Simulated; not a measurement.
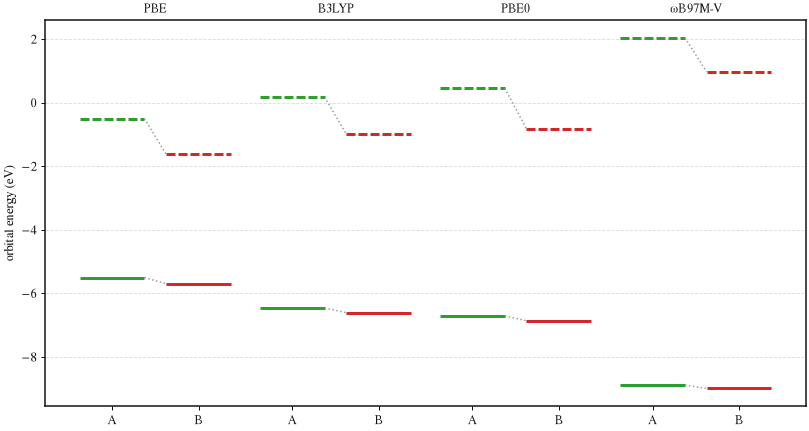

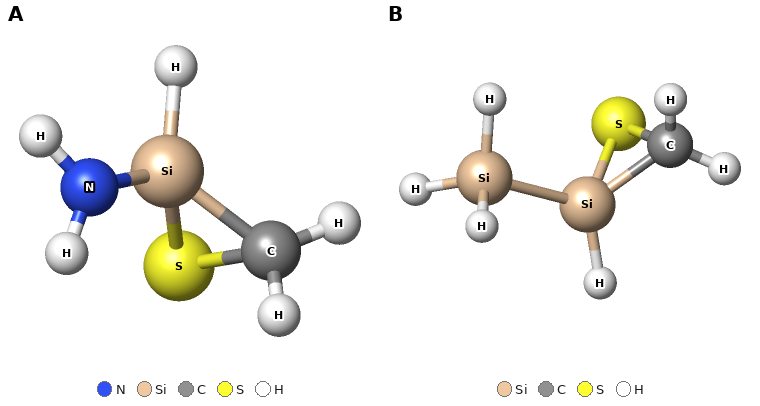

One change: A, CH₅NSSi (SMILES N[Si@H]1CS1), becomes B, CH₆SSi₂ (SMILES [SiH3][Si@@H]1CS1). NH₂ on Si is replaced by SiH₃. HOMO (solid) and LUMO (dashed) computed in def2-TZVPP at PBE0-D4/def2-TZVP geometries, both minima by their frequencies, gas phase. Empty levels above zero depend strongly on the basis.

### What does the change do to HOMO and LUMO?

PBE: the HOMO falls by 0.20 eV, the LUMO falls by 1.12 eV, and the separation goes from 5.00 to 4.08 eV. B3LYP: the HOMO falls by 0.15 eV, the LUMO falls by 1.16 eV, and the separation goes from 6.63 to 5.63 eV. PBE0: the HOMO falls by 0.15 eV, the LUMO falls by 1.27 eV, and the separation goes from 7.16 to 6.04 eV. ωB97M-V: the HOMO falls by 0.11 eV, the LUMO falls by 1.07 eV, and the separation goes from 10.93 to 9.96 eV.

### Do the functionals agree on the effect?

They agree on the direction for both levels; the HOMO shift lies between −0.20 and −0.11 eV and the LUMO shift between −1.27 and −1.07 eV, while the separations themselves differ by up to 5.9 eV between functionals.
